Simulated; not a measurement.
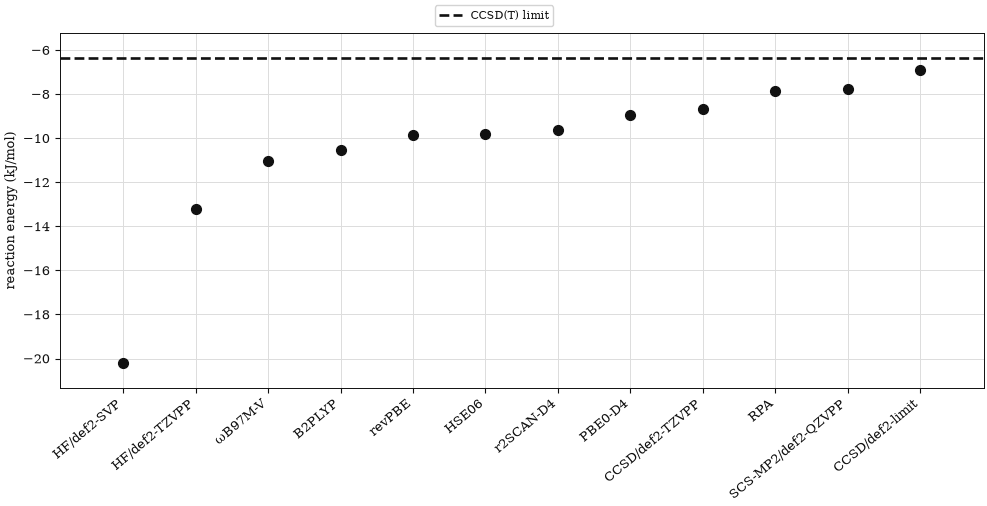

Electronic reaction energy of BSiH₃OBrF (O[SiH2]B(F)Br) + HCl (Cl) → BSiH₃OClF (O[SiH2]B(F)Cl) + HBr (Br) (SMILES in brackets) at several levels (functionals in def2-TZVPP unless a basis is named), isolated molecules at PBE0-D4 triple-zeta geometries, minima by their frequencies, no zero-point or thermal terms. The line is frozen-core CCSD(T) at the basis limit (MP2 extrapolated from triple and quadruple zeta, plus CCSD(T) less MP2 in a smaller set). B2PLYP and RPA hold a correlation term that converges slowly with the basis, so part of the distance to the limit is basis error. No dispersion term is added to B2PLYP, revPBE and HSE06. The distance of HF/def2-SVP, CCSD/def2-TZVPP and SCS-MP2/def2-QZVPP to the limit includes basis error.

### Which level comes closest to the line (CCSD(T) limit), and which misses most?

Closest CCSD/def2-limit (−6.9 kJ/mol), against −6.3 kJ/mol; farthest HF/def2-SVP (−20.2 kJ/mol).

### Give the values.

| level | kJ/mol | less CCSD(T) limit |
| --- | --- | --- |
| HF/def2-SVP | −20.2 | −13.9 |
| HF/def2-TZVPP | −13.2 | −6.9 |
| ωB97M-V | −11.0 | −4.7 |
| B2PLYP | −10.5 | −4.2 |
| revPBE | −9.9 | −3.5 |
| HSE06 | −9.8 | −3.5 |
| r2SCAN-D4 | −9.6 | −3.3 |
| PBE0-D4 | −9.0 | −2.6 |
| CCSD/def2-TZVPP | −8.7 | −2.3 |
| RPA | −7.9 | −1.5 |
| SCS-MP2/def2-QZVPP | −7.8 | −1.4 |
| CCSD/def2-limit | −6.9 | −0.6 |
| CCSD(T) limit | −6.3 | 0.0 |

Caveats: no scalar relativity up to krypton; outer-core shells are correlated without core-valence functions, which makes the correlated values less sure; one conformer of each flexible molecule.
